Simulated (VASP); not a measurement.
# Y(0001), layer by layer

A slab of 8 layers with Y(0001) faces, relaxed. A PBE calculation by VASP (a plane-wave cutoff of 320 eV and 12 × 12 × 1 k-points). The curves give the density of states an atom of a layer. Energies come in steps of 0.2 eV.

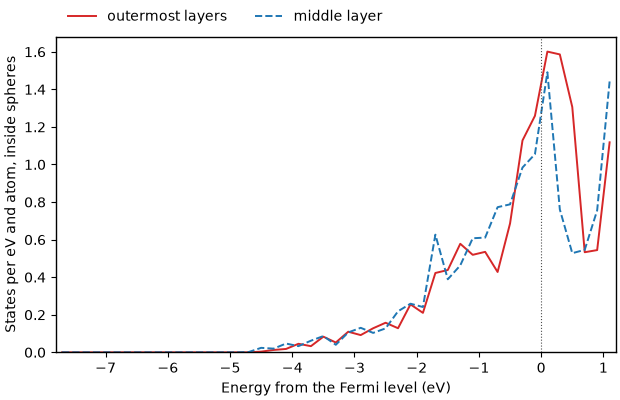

On average between 0 and 1 eV the outermost layers have 1.1 states per eV and atom, the middle layer 0.82.

Cost of the run (VASP, SCF, PBE, Y, 8 atoms, k-mesh 12×12×1, cutoff 320 eV): 74 s of wall time on 4 MPI ranks of Intel Xeon 6975P-C (Granite Rapids), shared host.
